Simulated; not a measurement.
# Calculations on BN2H5ClF

### Relaxation

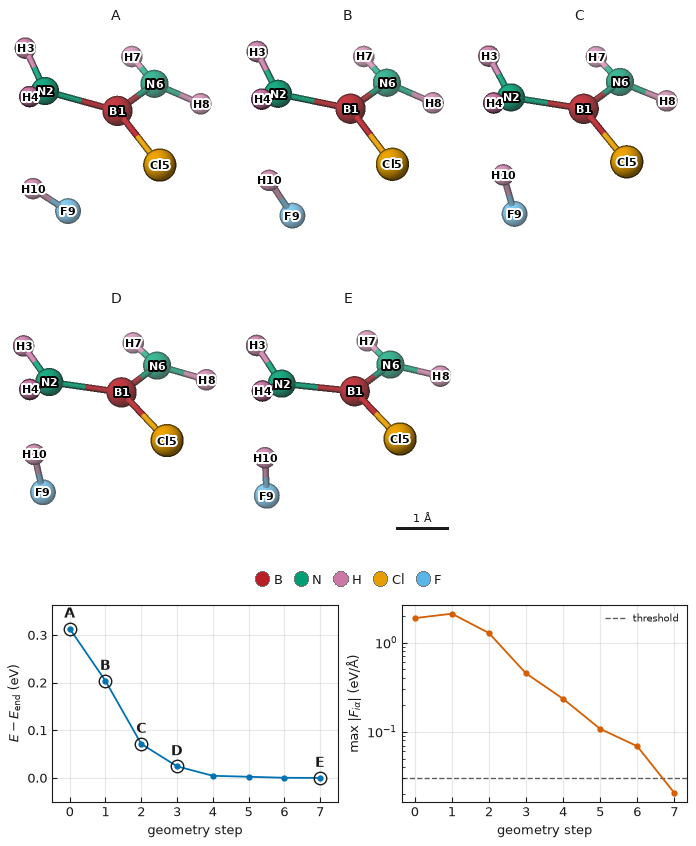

Frames of a relaxation of BN$_{2}$H$_{5}$ClF, marked on the history of the run. A ball-and-stick model, seen at a tilt.

The run was meant to prepare an end point of a later path (reaction) calculation, from a guessed geometry; whether the relaxed structure still is that end point isn't judged here.

The calculation used an electronic-structure code, RKS PBE0-D4/def2-SVP.

Input
```yaml
crystal:
  periodic: [false, false, false]
  atoms:
    - { symbol: B, position_ang: [-0.08911, 0.202159, 0.237812] }
    - { symbol: "N", position_ang: [-0.074923, 0.140114, 1.727823] }
    - { symbol: H, position_ang: [-0.948666, 0.25519, 2.227341] }
    - { symbol: H, position_ang: [0.698142, 0.596595, 2.195413] }
    - { symbol: Cl, position_ang: [1.454896, 0.606184, -0.559275] }
    - { symbol: "N", position_ang: [-1.256451, 0.096896, -0.524912] }
    - { symbol: H, position_ang: [-2.135888, -0.210871, -0.134734] }
    - { symbol: H, position_ang: [-1.202619, 0.010898, -1.529972] }
    - { symbol: F, position_ang: [0.380013, -2.290292, 0.252995] }
    - { symbol: H, position_ang: [0.421406, -1.962972, 1.11621] }
basis:
  gaussian: { orbitals: def2-SVP }
hamiltonian:
  xc: pbe0
  dispersion: d4
relax:
  f_tol: 0.03
  max_steps: 50
output:
  orbitals: {}
```

Launched with:
```bash
dft run input.yaml --threads 2 --pin off --max-ram 3072MiB --backend cpu --events-out ev --progress --plain --runs-dir out
```

Describe the path.

Answer. The largest move after the best rigid fit is that of F9, 0.65 Å. Largest moves by element: F 0.65 Å, H 0.32 Å, Cl 0.26 Å, N 0.23 Å, B 0.12 Å. Among the contacts that change: B1–N2 1.491 → 1.438 Å, F9–H10 0.924 → 0.945 Å, B1–Cl5 1.784 → 1.780 Å. Over 7 geometry steps the energy falls by 0.314 eV. The largest force component goes from 1.9 to 0.021 eV/Å. From step 0 to 1: H10 moves most (0.20 Å), energy −0.110 eV. From step 1 to 2: F9 moves most (0.19 Å), energy −0.132 eV. From step 2 to 3: F9 moves most (0.17 Å), energy −0.047 eV. From step 3 to 7: F9 moves most (0.18 Å), energy −0.024 eV.

Limits of the set-up: the start holds two separate molecules, 2.2 Å apart at their closest, whose relative position is a soft coordinate.

### Relaxation

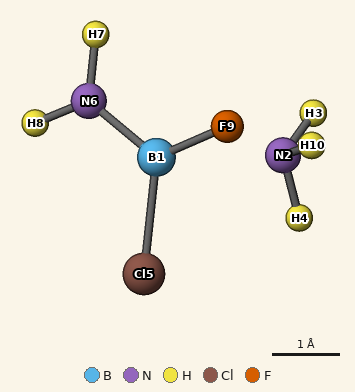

BN2H5ClF, before the relaxation. A ball-and-stick model, seen at a tilt.

The run was meant to prepare an end point of a later path (reaction) calculation, from a guessed geometry; whether the relaxed structure still is that end point isn't judged here.

The calculation used RKS PBE0-D4/def2-SVP.

Input file:
```yaml
crystal:
  periodic: [false, false, false]
  atoms:
    - { symbol: B, position_ang: [-0.02733, -0.544832, -0.526843] }
    - { symbol: "N", position_ang: [-0.015914, -0.057409, 2.177508] }
    - { symbol: H, position_ang: [-0.628276, -0.092917, 2.989824] }
    - { symbol: H, position_ang: [0.819279, 0.45683, 2.451678] }
    - { symbol: Cl, position_ang: [1.440391, 0.426888, -0.777649] }
    - { symbol: "N", position_ang: [-1.255254, -0.118063, -1.020508] }
    - { symbol: H, position_ang: [-2.102615, -0.644776, -0.860448] }
    - { symbol: H, position_ang: [-1.387295, 0.807346, -1.400325] }
    - { symbol: F, position_ang: [0.117549, -1.760009, -0.006863] }
    - { symbol: H, position_ang: [0.286265, -1.029159, 1.982326] }
basis:
  gaussian: { orbitals: def2-SVP }
hamiltonian:
  xc: pbe0
  dispersion: d4
relax:
  f_tol: 0.03
  max_steps: 50
```

Command:
```bash
dft run input.yaml --threads 2 --pin off --max-ram 3072MiB --backend cpu --events-out ev --progress --plain --runs-dir out
```

Where does the relaxation end?

Answer. The energy falls by 0.452 eV in 18 accepted moves (19 points after the start). The largest force component goes from 0.73 to 0.028 eV/Å. The line search rejected the trial step at point 8 of the run, counted from 0. The largest move after the best rigid fit is that of H4, 0.96 Å. By element the largest moves are H 0.96 Å, N 0.66 Å, B 0.59 Å, Cl 0.32 Å, F 0.28 Å. Among the contacts that change: B1–N2 2.748 → 1.670 Å, B1–Cl5 1.778 → 1.875 Å, B1–N6 1.391 → 1.469 Å, B1–F9 1.330 → 1.378 Å. New bonds form, among them: B1–N2 (2.75 → 1.67 Å). Bond angles that change, for instance: B1–N6–H7 121.6° → 112.4°, B1–N6–H8 122.1° → 114.7°, H7–N6–H8 115.3° → 108.4°.

Step by step:

| step | E − E(0), eV | largest force component, eV/Å | note |
| --- | --- | --- | --- |
| 0 | 0.0000 | 0.7275 |  |
| 1 | -0.0213 | 0.8931 |  |
| 2 | -0.0295 | 1.0005 |  |
| 3 | -0.0461 | 0.8714 |  |
| 4 | -0.0664 | 0.7005 |  |
| 5 | -0.0971 | 0.6069 |  |
| 6 | -0.1645 | 0.5121 |  |
| 7 | -0.2734 | 0.6487 |  |
| 8 | -0.1411 | 2.7391 | rejected |
| 9 | -0.3310 | 0.4883 |  |
| 10 | -0.3545 | 1.2837 |  |
| 11 | -0.3943 | 0.7778 |  |
| 12 | -0.4303 | 0.1538 |  |
| 13 | -0.4330 | 0.3446 |  |
| 14 | -0.4415 | 0.1112 |  |
| 15 | -0.4445 | 0.1289 |  |
| 16 | -0.4491 | 0.1164 |  |
| 17 | -0.4506 | 0.1044 |  |
| 18 | -0.4513 | 0.0374 |  |
| 19 | -0.4517 | 0.0283 |  |

The structure at the end:

```xyz
10

B    -0.0840   -0.5507    0.0643
N     0.0712   -0.2287    1.6957
H    -0.7721   -0.5443    2.1795
H     0.1643    0.7785    1.8324
Cl    1.5131    0.1693   -0.6044
N    -1.3047    0.1166   -0.4071
H    -1.9750   -0.5366   -0.8009
H    -1.1496    0.8600   -1.0783
F    -0.1081   -1.9283    0.0365
H     0.8917   -0.6919    2.0909
```

The end point in the same view:

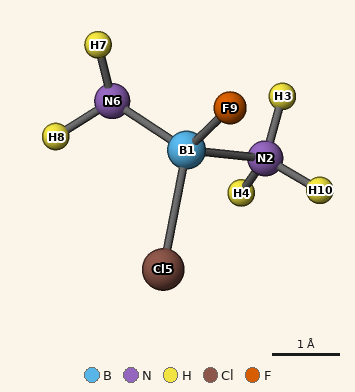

### Path

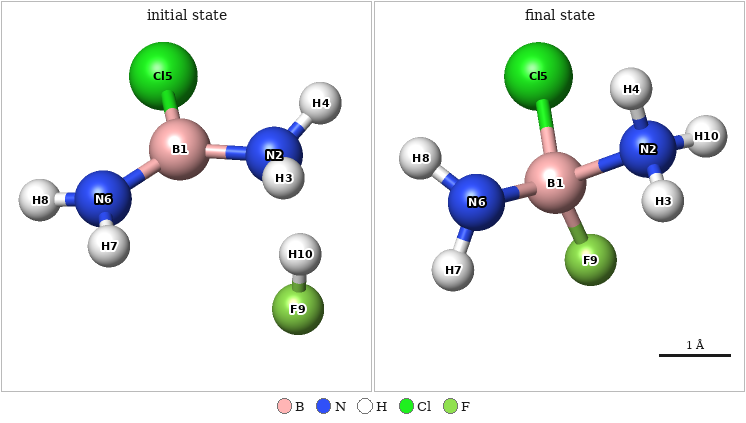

The two relaxed end points of a path for BN$_{2}$H$_{5}$ClF. Style: ball-and-stick. Shown at a tilt.

All numbers below come from RKS PBE0-D4/def2-SVP.

Set-up: 7 movable images; climbing image; force threshold 0.05 eV/Å; iteration limit 60.

Start:
```xyz
10

B    -0.1017    0.2978    0.1655
N    -0.0182   -0.0121    1.5674
H    -0.8685   -0.0358    2.1202
H     0.7611    0.3739    2.0881
Cl    1.3923    0.8402   -0.6348
N    -1.2741    0.1677   -0.5804
H    -2.1319   -0.2141   -0.2068
H    -1.2708    0.2753   -1.5846
F     0.4271   -2.5534    0.8445
H     0.3315   -1.6955    1.2296
```

End:
```xyz
10

B    -0.1134   -0.5613    0.0597
N     0.1308   -0.2217    1.6766
H    -0.6949   -0.5092    2.2060
H     0.2557    0.7844    1.7939
Cl    1.4659    0.1085   -0.6975
N    -1.3390    0.1309   -0.3604
H    -2.0442   -0.5101   -0.7110
H    -1.1990    0.8611   -1.0491
F    -0.1733   -1.9380    0.0532
H     0.9582   -0.7006    2.0375
```

**Predict the minimum-energy path and its barrier.**

The highest point, image 2, lies 16.0 kcal/mol above the start and 31.7 kcal/mol above the end; the end is at −15.7 kcal/mol relative to the start. Breaking: F9–H10 (0.95 → 1.15 at the top → 2.60 Å). Forming: B1–F9 (2.98 → 1.84 at the top → 1.38 Å), N2–H10 (1.75 → 1.27 at the top → 1.02 Å). The band converged in 18 iterations, with a climbing image at the top.

Energies of the converged images:

```csv
image,path (Å),E (kcal/mol)
0,0.00,0.0
1,0.59,2.7
2,1.19,16.0
3,1.72,-4.3
4,2.25,-13.1
5,2.79,-14.6
6,3.32,-15.0
7,3.85,-15.4
8,4.38,-15.7
```

The geometry at the top of the path:

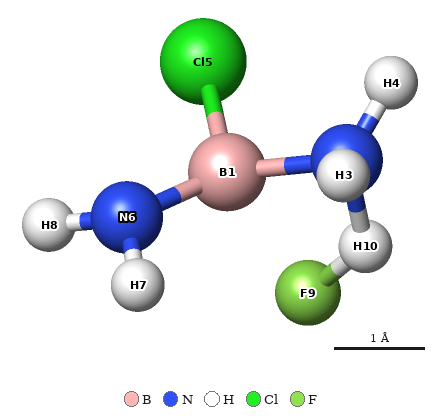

Cost: 2.7 min on 2 threads of Intel(R) Xeon(R) 6975P-C (Granite Rapids), on a shared host, peak memory 0.23 GiB.
